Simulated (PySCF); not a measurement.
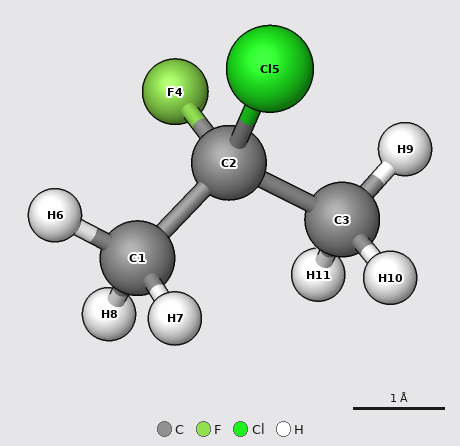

Starting structure of C$_{3}$H$_{6}$ClF. A ball-and-stick model, seen at a tilt.

The start comes from MMFF94s.

These are results of PySCF, PBE0-D3(BJ)/def2-SVP geometry optimisation, gas phase, not measurements.

```xyz
11

C     1.0732    0.5623    0.4472
C     0.0121   -0.5078    0.2532
C    -1.0560   -0.0797   -0.7393
F     0.6194   -1.6264   -0.2314
Cl   -0.7399   -0.9084    1.8193
H     1.8552    0.2158    1.1317
H     0.6497    1.4917    0.8421
H     1.5680    0.7870   -0.5040
H    -1.7852   -0.8820   -0.8969
H    -1.5890    0.8166   -0.4055
H    -0.6075    0.1310   -1.7163
```

### Predict the outcome.

The atom that moves furthest after the best rigid fit is C2 (0.046 Å). Largest moves by element: C 0.046 Å, H 0.045 Å, Cl 0.025 Å, F 0.014 Å. Some distances before and after: C2–Cl5 1.783 → 1.811 Å, C1–C2 1.520 → 1.509 Å. Bond angles that change, for instance: C1–C2–C3 112.1° → 115.1°, H6–C1–H8 106.6° → 108.9°. After 7 geometry steps the energy has fallen by 0.032 eV. The largest force component goes from 0.78 to 0.011 eV/Å.

Final geometry:

```xyz
11

C     1.0872    0.5664    0.4477
C     0.0214   -0.4777    0.2199
C    -1.0644   -0.0830   -0.7508
F     0.6190   -1.6145   -0.2383
Cl   -0.7412   -0.8849    1.8108
H     1.8352    0.1825    1.1541
H     0.6496    1.4872    0.8544
H     1.5824    0.7913   -0.5090
H    -1.7796   -0.9087   -0.8625
H    -1.5983    0.8081   -0.3960
H    -0.6114    0.1333   -1.7302
```

Timing: the PBE0-D3(BJ)/def2-SVP geometry optimisation behind this (11 atoms in its input) took 27 s on one thread (processor not recorded).
